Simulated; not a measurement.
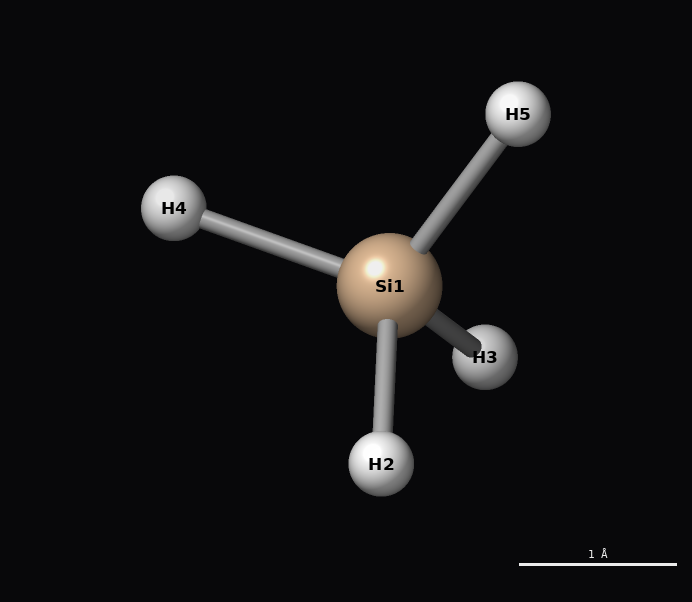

Atoms carry their numbers in the input. Computed geometry: PBE0-D4/def2-TZVP optimisation.

List the bonds and their lengths.

```tsv
bond	length (Å)
Si1–H2	1.485
Si1–H3	1.485
Si1–H4	1.485
Si1–H5	1.485
```

Run time: the PBE0-D4/def2-TZVP relaxation behind this (5 atoms in its input) took 1.9 s of wall time on 5 threads of AMD EPYC 7R13. The host was shared with other jobs. The program was a development build.
